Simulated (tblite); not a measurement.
# C3H9MgN (MgMe(NMe2)): GFN2-xTB

What is the vertical singlet–triplet gap of C3H9MgN (MgMe(NMe2)) at GFN2-xTB? Input form: an ASE script.

The calculation is run with tblite 0.8.0.

19 further runs of the same task are left out: 19 set aside as unsound or not needed.

**1. The molecule**

The species is C3H9MgN (14 atoms), meant as a singlet with charge 0. As SMILES, `[CH3][Mg][N](C)C`. Geometry: a GFN2-xTB relaxation, a rough one for these elements and not checked as a minimum.

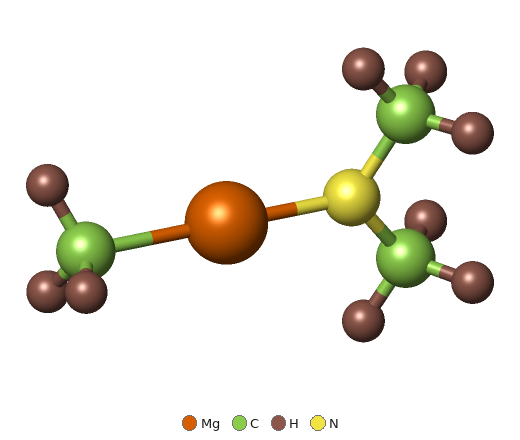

Viewed from a chosen angle; magnesium orange, carbon green, hydrogen brown, nitrogen yellow.

**2. Energy and forces at GFN2-xTB**

Input file xtb_job.py:

```python
# GFN2-xTB energy and gradient with ASE
import json
import numpy as np
from ase import Atoms
from ase.units import Bohr
from tblite.ase import TBLite
from ase.units import Debye

atoms = Atoms(["Mg", "C", "H", "H", "H", "N", "C", "C", "H", "H", "H", "H", "H", "H"], positions=Bohr * np.array([
    [0.044125, -0.001209, 2.071461],
    [-0.017310, -0.034771, 6.058197],
    [1.803762, -0.633663, 6.798176],
    [-1.453502, -1.330764, 6.748722],
    [-0.429705, 1.839233, 6.790315],
    [0.015552, 0.003402, -1.506017],
    [-0.665146, -2.118855, -3.067366],
    [0.677467, 2.153059, -3.038283],
    [-2.297510, -1.684011, -4.295083],
    [-1.163334, -3.730471, -1.868240],
    [0.905746, -2.691764, -4.318723],
    [1.184669, 3.745551, -1.818521],
    [2.299834, 1.740211, -4.287505],
    [-0.904612, 2.744052, -4.267077],
]))
start = atoms.get_positions()

atoms.calc = TBLite(method="GFN2-xTB", charge=0, accuracy=0.1, spin_polarization=1.0)
print(f"Potential energy: {atoms.get_potential_energy():.6f} eV")
print(f"Dipole: {np.linalg.norm(atoms.get_dipole_moment()) / Debye:.4f} D")
print("Charges:", np.round(atoms.get_charges(), 4))
print("Forces (eV/angstrom):")
for a, F in zip(atoms, atoms.get_forces()):
    print(f"{a.symbol:<2} {F[0]:11.6f} {F[1]:11.6f} {F[2]:11.6f}")
json.dump(dict(energy=atoms.get_potential_energy(), forces=atoms.get_forces().tolist(), dipole=atoms.get_dipole_moment().tolist(), charges=atoms.get_charges().tolist(),
               symbols=atoms.get_chemical_symbols(), start=start.tolist(), final=atoms.positions.tolist()), open("results.json", "w"))
```

Run with:

```bash
$ python xtb_job.py
```

The log of the run:

```text
------------------------------------------------------------
  cycle        total energy    energy error   density error
------------------------------------------------------------
      1     -13.84237255560  -1.4021228E+01   2.2900985E-01
      2     -14.01396276044  -1.7159020E-01   2.6549447E-01
      3     -14.39355532762  -3.7959257E-01   2.3896959E-01
      4     -14.39312883773   4.2648989E-04   2.3665052E-01
      5     -14.40654084498  -1.3412007E-02   2.4408346E-02
      6     -14.40603297989   5.0786509E-04   2.2875291E-02
      7     -14.40700508910  -9.7210921E-04   1.3950483E-02
      8     -14.40794326006  -9.3817097E-04   1.3841385E-02
      9     -14.40871154594  -7.6828588E-04   5.3696577E-03
     10     -14.40900860579  -2.9705985E-04   2.4664398E-03
     11     -14.40907402805  -6.5422256E-05   2.4216892E-04
     12     -14.40907512606  -1.0980109E-06   1.4206363E-04
     13     -14.40907534652  -2.2046155E-07   3.4440591E-05
     14     -14.40907532091   2.5615119E-08   6.2029751E-05
     15     -14.40907535548  -3.4569583E-08   8.3593030E-07
------------------------------------------------------------

 total:                                   0.034 sec
Potential energy: -392.090912 eV
Dipole: 1.8559 D
Charges: [ 0.4338 -0.2349  0.0359  0.0354  0.0355 -0.3631 -0.0137 -0.0137  0.0104
  0.0216  0.0105  0.0213  0.0105  0.0105]
Forces (eV/angstrom):
Mg    0.004362    0.001351    0.012664
C     0.005251   -0.008436   -0.006263
H    -0.002467    0.002860    0.001422
H    -0.005755   -0.004816    0.000468
H    -0.000265    0.009034    0.004016
N     0.001170   -0.000293   -0.005407
C     0.003418    0.005402   -0.000827
C    -0.001955   -0.017345   -0.017260
H    -0.003357    0.000336   -0.002001
H    -0.000547   -0.001692    0.003687
H     0.000052   -0.001049   -0.002061
H     0.002744    0.012548    0.012129
H    -0.001731    0.000953   -0.001320
H    -0.000918    0.001147    0.000752
```

Wall time 0.44 s (1 thread of Intel Xeon at 2.50GHz (Skylake/Cascade Lake), shared host).

**3. The triplet**

Input file job.py:

```python
"""GFN2-xTB energy and gradient with ASE"""
import json
import numpy as np
from ase import Atom, Atoms
from tblite.ase import TBLite
from ase.units import kcal, mol as mol_
from ase.units import Debye

mol = Atoms([
    Atom("Mg", (0.023350, -0.000640, 1.096170)),
    Atom("C", (-0.009160, -0.018400, 3.205860)),
    Atom("H", (0.954510, -0.335320, 3.597440)),
    Atom("H", (-0.769160, -0.704210, 3.571270)),
    Atom("H", (-0.227390, 0.973280, 3.593280)),
    Atom("N", (0.008230, 0.001800, -0.796950)),
    Atom("C", (-0.351980, -1.121250, -1.623180)),
    Atom("C", (0.358500, 1.139350, -1.607790)),
    Atom("H", (-1.215790, -0.891140, -2.272860)),
    Atom("H", (-0.615610, -1.974080, -0.988630)),
    Atom("H", (0.479300, -1.424420, -2.285370)),
    Atom("H", (0.626900, 1.982060, -0.962320)),
    Atom("H", (1.217020, 0.920880, -2.268850)),
    Atom("H", (-0.478700, 1.452090, -2.258040)),
])
start = mol.get_positions()

mol.calc = TBLite(
    method="GFN2-xTB",
    multiplicity=3,
    accuracy=0.1,
    spin_polarization=1.0,
)
print(f"E: {mol.get_potential_energy() / (kcal / mol_):.6f} kcal/mol")
print(f"Dipole: {np.linalg.norm(mol.get_dipole_moment()) / Debye:.4f} D")
print("Charges:", np.round(mol.get_charges(), 4))
print("Forces (eV/angstrom):")
for a, F in zip(mol, mol.get_forces()):
    print(f"{a.symbol:<2} {F[0]:11.6f} {F[1]:11.6f} {F[2]:11.6f}")
json.dump(dict(energy=mol.get_potential_energy(), forces=mol.get_forces().tolist(), dipole=mol.get_dipole_moment().tolist(), charges=mol.get_charges().tolist(),
               symbols=mol.get_chemical_symbols(), start=start.tolist(), final=mol.positions.tolist()), open("results.json", "w"))
```

Run with:

```bash
$ python job.py
```

The log of the run:

```text
------------------------------------------------------------
  cycle        total energy    energy error   density error
------------------------------------------------------------
      1     -14.15397694801  -1.4332833E+01   2.3924308E-01
      2     -14.15981401059  -5.8370626E-03   1.7191820E-01
      3     -14.21323246705  -5.3418456E-02   1.5251479E-01
      4     -14.27807608331  -6.4843616E-02   7.8677817E-02
      5     -14.25881080003   1.9265283E-02   8.9341813E-02
      6     -14.30663650965  -4.7825710E-02   6.2211255E-02
      7     -14.34149926582  -3.4862756E-02   1.1408806E-02
      8     -14.29955181640   4.1947449E-02   6.0362807E-02
      9     -14.30669025381  -7.1384374E-03   5.3593347E-02
     10     -14.33180303379  -2.5112780E-02   2.7562985E-02
     11     -14.31698603614   1.4816998E-02   4.8124219E-02
     12     -14.33928734337  -2.2301307E-02   1.5508427E-02
     13     -14.34109475617  -1.8074128E-03   6.0680933E-03
     14     -14.34150134480  -4.0658863E-04   3.1919100E-03
     15     -14.34158014467  -7.8799871E-05   5.4742736E-04
     16     -14.34158320634  -3.0616669E-06   3.6108090E-04
     17     -14.34158323730  -3.0962354E-08   2.3219371E-04
     18     -14.34158358370  -3.4640537E-07   8.0932549E-05
     19     -14.34158354407   3.9635161E-08   9.1754873E-05
     20     -14.34158362036  -7.6293340E-08   3.8128057E-05
     21     -14.34158363562  -1.5255859E-08   6.6492995E-06
     22     -14.34158363608  -4.5854875E-10   1.4960117E-06
------------------------------------------------------------

 total:                                   0.040 sec
E: -8999.479602 kcal/mol
Dipole: 1.6688 D
Charges: [ 0.2348 -0.2093  0.0168  0.0165  0.0167 -0.2537 -0.0273 -0.0275  0.0362
  0.0443  0.0361  0.0441  0.0361  0.0362]
Forces (eV/angstrom):
Mg    0.014577   -0.000541   -0.017093
C    -0.004921   -0.019462    1.316620
H     0.134230   -0.039357   -0.135088
H    -0.109900   -0.098046   -0.136043
H    -0.029264    0.150266   -0.130432
N    -0.024440    0.024595   -1.737973
C     0.029948    0.057591    0.138608
C    -0.011003   -0.076980    0.119084
H     0.147045    0.025393    0.126971
H     0.041615    0.130520    0.032508
H    -0.107523    0.100036    0.126242
H    -0.039405   -0.124103    0.039157
H    -0.148775   -0.022436    0.127652
H     0.107817   -0.107473    0.129786
```

Run time: 0.47 s. Hardware: 1 thread of Intel Xeon at 2.50GHz (Skylake/Cascade Lake), shared host.

**4. Results**

At GFN2-xTB:

```
                                        quantity         value
                           singlet: total energy  -14.40908 Eh
                          singlet: dipole moment        1.86 D
               singlet: largest force on an atom    0.025 eV/Å
                           triplet: total energy  -14.34158 Eh
                          triplet: dipole moment        1.67 D
               triplet: largest force on an atom    1.738 eV/Å
vertical energy of the triplet above the singlet      1.837 eV
```

In words: At this shape the triplet lies 1.84 eV (42 kcal/mol) above the singlet. Mulliken charges (singlet) run from -0.36 on N6 to +0.43 on Mg1. Mulliken charges (triplet) run from -0.25 on N6 to +0.23 on Mg1.
